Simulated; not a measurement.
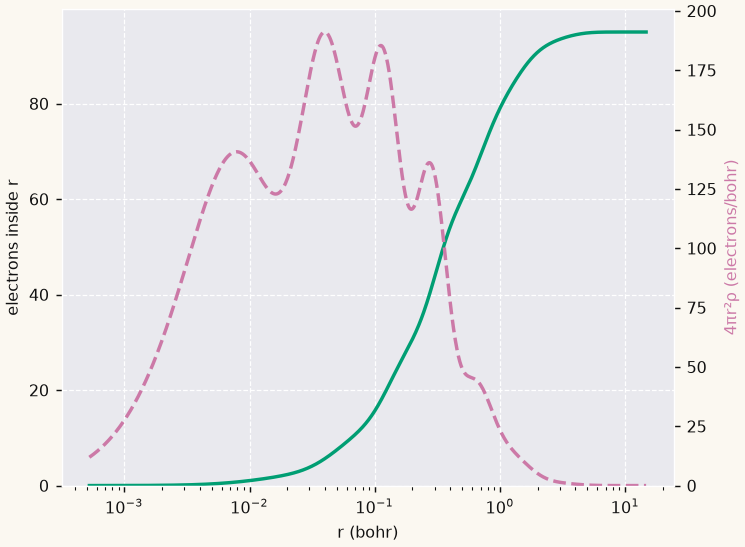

Cm⁺ (Z = 96, 95 electrons) in the configuration [Xe] 4f14 5d10 5f8 6s1 6p6 7s2. Method: scalar-relativistic Kohn-Sham, LDA (Slater exchange, Perdew-Zunger correlation), spin-unpolarised, spherical densities, finite nucleus; computed with the in-house radial solver.

The plot shows the number of electrons inside radius r (solid) and the radial density 4πr²ρ (dashed).

Read the plot.

The count levels off at 95 electrons. Half of them lie within 0.331 bohr, 90 % within 1.38 bohr and 99 % within 3.51 bohr. The radial density has minima at 0.0161, 0.0702 and 0.195 bohr, where the count stands at 1.8, 10.8 and 30.1; these part the shells that the density resolves.

The run behind this took 0.25 s of wall time on one thread (processor not recorded).
